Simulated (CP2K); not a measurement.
# C8H16 (2,4,4-trimethyl-2-pentene) at PM6

What is the energy difference between two shapes of C8H16 (2,4,4-trimethyl-2-pentene) at PM6? The job is set up through an ASE script.

The results are computed with CP2K 2026.2.

2 further runs of the same task are left out: 1 that didn't finish, 1 set aside as unsound or not needed.

### Step 1. The structure to begin with

The species is C8H16 (24 atoms), meant as a singlet with charge 0. SMILES: `CC(C)=CC(C)(C)C`. The coordinates come from a GFN2-xTB relaxation. This is one conformer, not always the lowest.

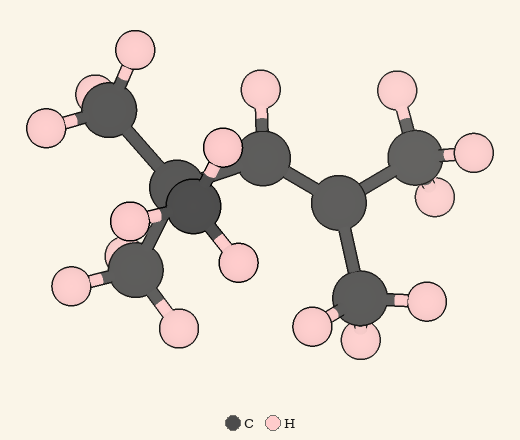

Viewed from a chosen angle; carbon dark grey, hydrogen pink.

### Step 2. Energy and gradient at PM6

File calc.py:

```python
import numpy as np
from ase import Atoms
from ase.calculators.cp2k import CP2K

atoms = Atoms(['C', 'C', 'C', 'C', 'C', 'C', 'C', 'C', 'H', 'H', 'H', 'H', 'H', 'H', 'H', 'H', 'H', 'H', 'H', 'H', 'H', 'H', 'H', 'H'],
              positions=[(-0.238460, -2.079690, -0.747870),
                         (0.863970, -1.193110, -0.248070),
                         (2.202140, -1.880390, -0.255760),
                         (0.764320, 0.067260, 0.158630),
                         (-0.438590, 0.981110, 0.258390),
                         (-1.432580, 0.466170, 1.308100),
                         (0.051240, 2.363340, 0.710280),
                         (-1.129440, 1.147770, -1.100980),
                         (-1.226110, -1.682620, -0.546920),
                         (-0.136010, -2.220260, -1.824800),
                         (-0.160720, -3.060760, -0.280150),
                         (2.194890, -2.726540, 0.431880),
                         (3.001190, -1.204420, 0.037610),
                         (2.420450, -2.266490, -1.251100),
                         (1.684870, 0.540010, 0.479720),
                         (-2.247770, 1.176850, 1.431040),
                         (-0.932880, 0.345250, 2.266910),
                         (-1.856900, -0.492490, 1.026470),
                         (-0.784740, 3.054760, 0.795740),
                         (0.759440, 2.771910, -0.007800),
                         (0.540460, 2.299150, 1.680040),
                         (-0.416670, 1.510330, -1.838700),
                         (-1.542870, 0.212180, -1.462010),
                         (-1.939230, 1.870680, -1.020630)])
atoms.set_cell([21.2, 22.1, 20.1])
atoms.center()
inp = """
&FORCE_EVAL
 METHOD Quickstep
 &DFT
  &QS
   METHOD PM6
   EPS_DEFAULT 1.0E-10
   &SE
    &COULOMB
     CUTOFF [angstrom] 50
     RC_RANGE [angstrom] 0
    &END COULOMB
    &EXCHANGE
     CUTOFF [angstrom] 50
     RC_RANGE [angstrom] 0
    &END EXCHANGE
   &END SE
  &END QS
  ! isolated system
  &POISSON
   PERIODIC NONE
   POISSON_SOLVER ANALYTIC
  &END POISSON
  &SCF
   SCF_GUESS ATOMIC
   EPS_SCF 1.0E-07
   MAX_SCF 100
   &DIAGONALIZATION
    ALGORITHM STANDARD
   &END DIAGONALIZATION
   &MIXING
    METHOD DIRECT_P_MIXING
    ALPHA 0.4
   &END MIXING
  &END SCF
  &PRINT
   &MOMENTS
    PERIODIC F
    REFERENCE COM
    MAX_MOMENT 1
   &END MOMENTS
   &MO ON
    ENERGIES T
    OCCUPATION_NUMBERS T
    NDIGITS 6
    &EACH
     QS_SCF 0
    &END EACH
    ADD_LAST NUMERIC
   &END MO
   &HIRSHFELD OFF
   &END HIRSHFELD
  &END PRINT
 &END DFT
 ! structure
 &SUBSYS
 &END SUBSYS
&END FORCE_EVAL
"""
cp2k = CP2K(command="cp2k.psmp -s", label="molecule", inp=inp, basis_set=None, basis_set_file=None, potential_file=None, pseudo_potential=None, xc=None, cutoff=None, max_scf=None, charge=None, uks=False,
            force_eval_method=None, print_level="LOW", poisson_solver=None, stress_tensor=False)
atoms.calc = cp2k
e = atoms.get_potential_energy()
f = atoms.get_forces()
print(f"energy = {e:.6f} eV")
print("forces (eV/angstrom):")
for s, v in zip(atoms.get_chemical_symbols(), f):
    print(f"{s:2s} {v[0]:10.5f} {v[1]:10.5f} {v[2]:10.5f}")
```

On the command line:

```sh
$ OMP_NUM_THREADS=1 python calc.py
```

Output:

```text
energy = -1198.131639 eV
forces (eV/angstrom):
C     0.39369    0.20049    0.11725
C    -0.26264   -0.69938   -0.31649
C    -0.24892    0.05776   -0.00485
C    -0.09498    0.45676    0.15243
C     0.16905   -0.36197   -0.07653
C     0.01243   -0.01978   -0.04238
C     0.05058    0.21190    0.06185
C     0.00962   -0.00627    0.03338
H    -0.32457    0.14402    0.06920
H    -0.08000   -0.03817   -0.23460
H    -0.13875   -0.26368    0.07607
H     0.10433   -0.15626    0.14878
H     0.29974    0.04977    0.04971
H     0.16378   -0.07796   -0.18471
H     0.24759    0.29053    0.14632
H    -0.20104    0.03672    0.10974
H     0.00531   -0.07725    0.23141
H    -0.08502   -0.21777   -0.03927
H    -0.06148    0.21802    0.05300
H     0.13926    0.18262   -0.06165
H     0.10690    0.11697    0.17824
H     0.06388    0.04828   -0.23151
H    -0.09066   -0.19646   -0.11291
H    -0.17810    0.10110   -0.12247
```

molecule.out, shortened:

```text
CP2K| version string:                                       CP2K version 2026.2
[...]
 GLOBAL| Method name                                                        CP2K
[...]
 GLOBAL| Run type                                                   ENERGY_FORCE
[...]
 *** WARNING in qs_kind_types.F:2264 :: Information provided in the input ***
 *** file regarding BASIS for KIND <C> will be ignored!                   ***
 *** WARNING in qs_kind_types.F:2264 :: Information provided in the input ***
 *** file regarding BASIS for KIND <H> will be ignored!                   ***
[...]
  *** SCF run converged in    21 steps ***
[...]
 SE_DIPOLE| Moment [Debye]         -0.05953312       0.66457765       0.24439498
 SE_DIPOLE| Derivative [a.u.]       0.00000000       0.00000000       0.00000000
 ENERGY| Total FORCE_EVAL ( QS ) energy [hartree]            -44.030529462082427
[...]
```

Wall time 1.4 s (1 thread of Intel Xeon 6975P-C (Granite Rapids), shared host); peak memory 0.19 GiB.

### Step 3. The distorted shape

File job.py:

```python
import numpy as np
from ase import Atoms
from ase.calculators.cp2k import CP2K

atoms = Atoms(['C', 'C', 'C', 'C', 'C', 'C', 'C', 'C', 'H', 'H', 'H', 'H', 'H', 'H', 'H', 'H', 'H', 'H', 'H', 'H', 'H', 'H', 'H', 'H'],
              positions=[(-0.172900, -1.981752, -0.849167),
                         (0.826230, -1.203012, -0.235769),
                         (2.263599, -1.911653, -0.233103),
                         (0.837404, -0.080090, 0.182236),
                         (-0.473972, 0.975063, 0.289757),
                         (-1.461168, 0.447982, 1.287250),
                         (0.012486, 2.290199, 0.636020),
                         (-1.131937, 1.027547, -1.155894),
                         (-1.240092, -1.614366, -0.525299),
                         (-0.072085, -2.257787, -1.933143),
                         (-0.162242, -2.998201, -0.201512),
                         (2.132853, -2.733095, 0.388470),
                         (2.993311, -1.228712, 0.041756),
                         (2.498019, -2.166398, -1.370893),
                         (1.630110, 0.462347, 0.351163),
                         (-2.217145, 1.165035, 1.407665),
                         (-0.948621, 0.327698, 2.353522),
                         (-1.777089, -0.524022, 0.906952),
                         (-0.701802, 2.998451, 0.668692),
                         (0.901646, 2.802988, -0.048231),
                         (0.452725, 2.281892, 1.679265),
                         (-0.317439, 1.474399, -1.837322),
                         (-1.556753, 0.244400, -1.366692),
                         (-1.889829, 1.827130, -1.095311)])
atoms.set_cell([21.2, 22.0, 20.3])
atoms.center()
inp = """
&FORCE_EVAL
  METHOD Quickstep
  &DFT
    ! Quickstep
    &QS
      METHOD PM6
      EPS_DEFAULT 1.0E-10
      &SE
        &COULOMB
          CUTOFF [angstrom] 50
          RC_RANGE [angstrom] 0
        &END COULOMB
        &EXCHANGE
          CUTOFF [angstrom] 50
          RC_RANGE [angstrom] 0
        &END EXCHANGE
      &END SE
    &END QS
    ! isolated system
    &POISSON
      PERIODIC NONE
      POISSON_SOLVER ANALYTIC
    &END POISSON
    &SCF
      SCF_GUESS ATOMIC
      EPS_SCF 1.0E-07
      MAX_SCF 100
      &DIAGONALIZATION
        ALGORITHM STANDARD
      &END DIAGONALIZATION
      &MIXING
        METHOD DIRECT_P_MIXING
        ALPHA 0.4
      &END MIXING
    &END SCF
    ! extra output
    &PRINT
      &MOMENTS
        PERIODIC F
        REFERENCE COM
        MAX_MOMENT 1
      &END MOMENTS
      &MO ON
        ENERGIES T
        OCCUPATION_NUMBERS T
        NDIGITS 6
        &EACH
          QS_SCF 0
        &END EACH
        ADD_LAST NUMERIC
      &END MO
      &HIRSHFELD OFF
      &END HIRSHFELD
    &END PRINT
  &END DFT
  &SUBSYS
  &END SUBSYS
&END FORCE_EVAL
"""
calculator = CP2K(command="cp2k.psmp -s", label="run", inp=inp, basis_set=None, basis_set_file=None, potential_file=None, pseudo_potential=None, xc=None, cutoff=None, max_scf=None, charge=None, uks=False,
            force_eval_method=None, print_level="LOW", poisson_solver=None, stress_tensor=False)
atoms.calc = calculator
e = atoms.get_potential_energy()
f = atoms.get_forces()
print(f"energy = {e:.6f} eV")
print("forces (eV/angstrom):")
for s, v in zip(atoms.get_chemical_symbols(), f):
    print(f"{s:2s} {v[0]:10.5f} {v[1]:10.5f} {v[2]:10.5f}")
```

On the command line:

```sh
$ OMP_NUM_THREADS=1 python job.py
```

Output:

```text
energy = -1194.603462 eV
forces (eV/angstrom):
C    -3.87259   -4.12380    1.01066
C     3.92121  -10.61895   -4.26092
C    -2.20163    0.40642   -3.32209
C    -4.69512   13.24112    3.78557
C     1.90043   -3.76789   -2.75450
C     1.57896   -0.90173    1.88594
C     4.74801    2.43480    0.56994
C     3.17177    5.36389    2.09734
H     1.27888   -0.34564   -1.03889
H    -0.14717    0.51008    0.93698
H    -0.20632    1.22871   -1.48617
H     0.49951   -1.21481    0.59742
H     1.16483    0.58832    0.59940
H    -0.36109    0.09192    2.12027
H     2.80533    1.89315    1.28251
H    -1.27918    0.36457    0.32463
H    -0.92592   -0.00836   -1.83887
H    -0.48752   -0.21899    0.46397
H    -1.77716    1.87821   -0.04282
H    -2.03447   -1.57639    1.36110
H    -0.01973    0.07080   -0.60211
H    -1.02389   -0.99226    0.37341
H    -1.89889   -4.36199   -1.80716
H    -0.13825    0.05880   -0.25561
```

run.out, shortened:

```text
CP2K| version string:                                       CP2K version 2026.2
[...]
 GLOBAL| Method name                                                        CP2K
[...]
 GLOBAL| Run type                                                   ENERGY_FORCE
[...]
 *** WARNING in qs_kind_types.F:2264 :: Information provided in the input ***
 *** file regarding BASIS for KIND <C> will be ignored!                   ***
 *** WARNING in qs_kind_types.F:2264 :: Information provided in the input ***
 *** file regarding BASIS for KIND <H> will be ignored!                   ***
[...]
  *** SCF run converged in    20 steps ***
[...]
 SE_DIPOLE| Moment [Debye]          0.25547119      -0.19598044      -0.08186602
 SE_DIPOLE| Derivative [a.u.]       0.00000000       0.00000000       0.00000000
 ENERGY| Total FORCE_EVAL ( QS ) energy [hartree]            -43.900871348968082
[...]
```

Run time: 1.4 s. Hardware: 1 thread of Intel Xeon 6975P-C (Granite Rapids), shared host; peak memory 0.19 GiB.

### Step 4. Summary of results

Level: PM6.

| quantity | value |
| --- | --- |
| first shape: total energy | -44.03053 Eh |
| first shape: dipole moment | 0.71 D |
| first shape: HOMO energy | -9.26 eV |
| first shape: heat of formation | -26.2 kcal/mol |
| distorted shape: total energy | -43.90087 Eh |
| distorted shape: dipole moment | 0.33 D |
| distorted shape: HOMO energy | -9.65 eV |
| distorted shape: heat of formation | 55.2 kcal/mol |
| energy change with the atoms displaced | 3.528 eV |

With the atoms displaced the energy rises by 3.53 eV (340 kJ/mol). The first shape isn't relaxed at this level, so the change isn't measured from a minimum.
